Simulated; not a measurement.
**GaH3NSi2 (SMILES [SiH3][N]1[Si][Ga]1) (doublet): density, localisation and related maps**

The calculation's input:

```
crystal:
  periodic: [false, false, false]
  atoms:
    - {symbol: Ga, position_ang: [0.468980, 1.593091, 0.486741]}
    - {symbol: N, position_ang: [-1.495013, 1.022775, 0.508883]}
    - {symbol: Si, position_ang: [-2.066573, 2.595201, 0.729997]}
    - {symbol: Si, position_ang: [-2.197857, -0.571945, 0.345360]}
    - {symbol: H, position_ang: [-3.691117, -0.511868, 0.422273]}
    - {symbol: H, position_ang: [-1.691966, -1.464890, 1.432750]}
    - {symbol: H, position_ang: [-1.803465, -1.169504, -0.967296]}
basis:
  gaussian:
    orbitals: def2-TZVPD
magnetization:
  spin_polarized: true
  initial_magnetization: 1
hamiltonian:
  xc: pbe0
output: {forces: true, orbitals: {seedname: orbitals}}
```

Launched as:

```sh
dft run input.yaml --threads 2 --pin off --max-ram 4350MiB --events-out events.jsonl --progress --plain --runs-dir runs
```

Geometry: PBE0-D3(BJ)/def2-SVP.

Level of theory: isolated molecule in a Gaussian basis; Kohn-Sham density functional theory, functional PBE0.

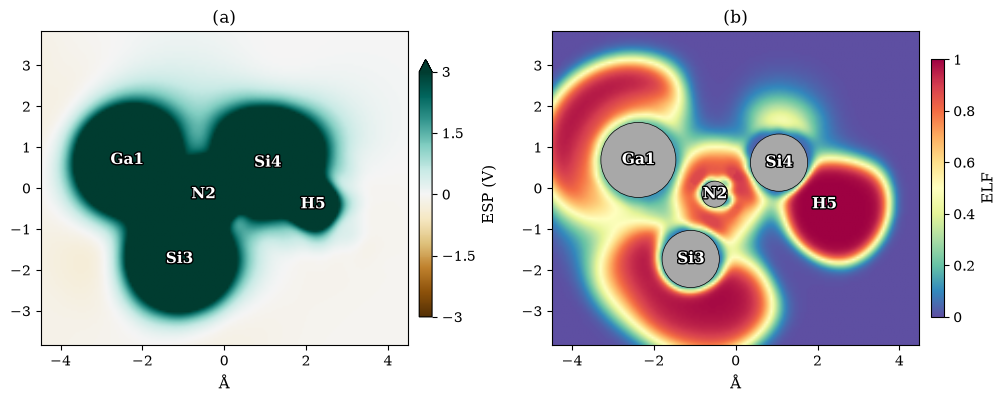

Figure 1. (a) molecular electrostatic potential; (b) electron localisation function on the plane of atoms Ga1, N2 and Si3. Grey discs cover the atomic cores in the ELF map.

### Interpret the plot.

- Atoms in the plane: Ga, N, Si and H.
- Si–N (1.69 Å): the ELF peaks at about 0.90 between the atoms, as expected for a shared but strongly polarised pair.
- Ga–N (2.05 Å): the ELF peaks at about 0.85 in the valence shell of N, 0.6 Å from its nucleus, and is about 0.30 at the midpoint.
- Ga–Si (2.74 Å): the ELF is about 0.25 at the midpoint.
- Si–H (1.50 Å): the ELF climbs to about 1 towards the hydrogen, as it does in any bond to H.
- Si–N (1.75 Å): the ELF peaks at about 0.90 between the atoms: a polar covalent bond.
- The ELF also peaks beside Si3, away from the bonds: non-bonding electrons, paired or unpaired.
- In this plane, outside the dense part of the molecule, the potential is most negative (−0.3 V) near Si3.

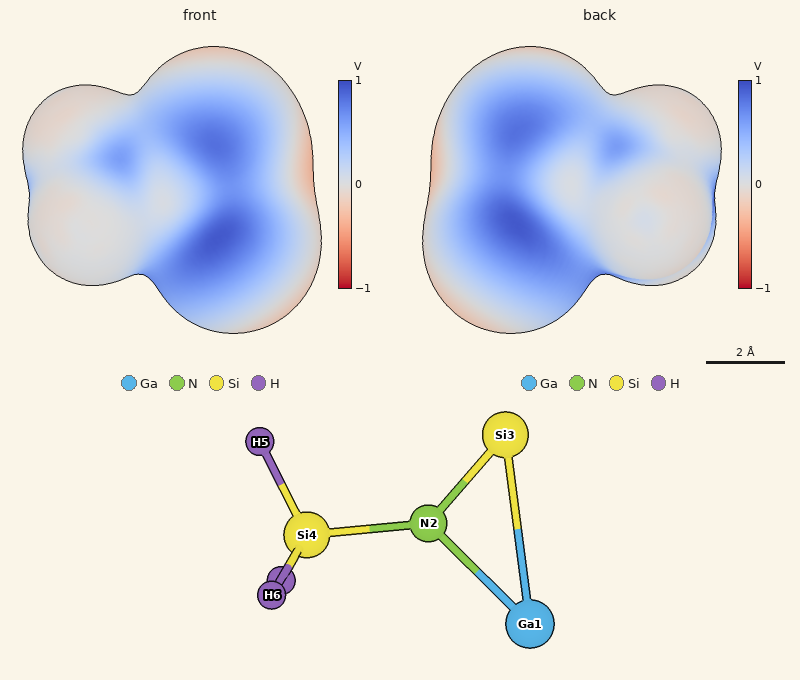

Figure 2. The electrostatic potential painted on the density surface at 0.001 e/bohr³, seen from the front and from behind; the colour scale runs from red (negative) to blue (positive). The bare structure is drawn below in the same view.

### Describe the electrostatic potential map.

The most negative region (about −0.3 V, or −7 kcal/mol for a unit charge) lies over Si3, the most positive (about +0.9 V, or +21 kcal/mol for a unit charge) over Ga1.

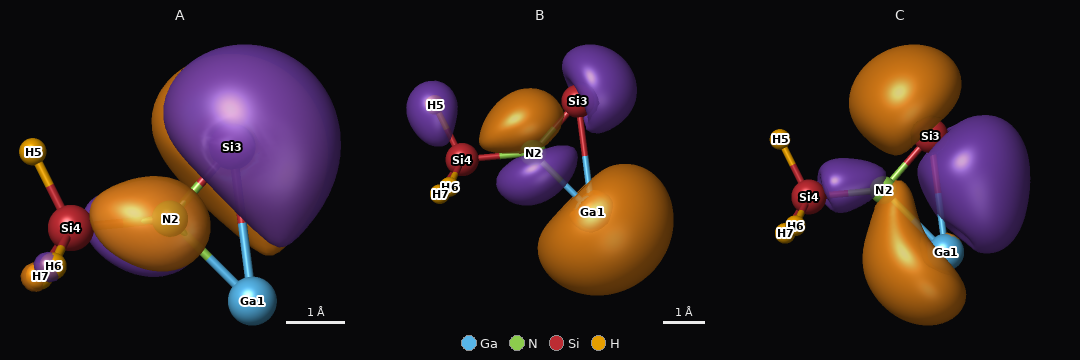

Figure 3. Three frontier orbitals at ±0.08 Å⁻³ᐟ² (orange and purple are the two phases), in no order.

### Which picture is the HOMO−1, the HOMO and the LUMO? All are α orbitals.

B is the HOMO−1 (α) (−6.95 eV). It lies mainly on Ga1 (about 60 %), N2 (about 20 %) and Si3 (about 10 %). C is the HOMO (α) (−5.14 eV). By Hirshfeld shares it lies mainly on Si3 (about 60 %), Ga1 (about 30 %) and N2 (about 10 %). A is the LUMO (α) (−2.09 eV). By Hirshfeld shares it lies mainly on Si3 (about 70 %), N2 (about 15 %) and Ga1 (about 10 %).

### What is the gap between the highest occupied and lowest empty α orbitals?

3.05 eV between the orbital energies.

Run time: the run behind this (7 atoms in its input) took 18 s on 2 threads of Intel Xeon Platinum 8259CL (Skylake/Cascade Lake). The host was shared with other jobs. The program was a development build.
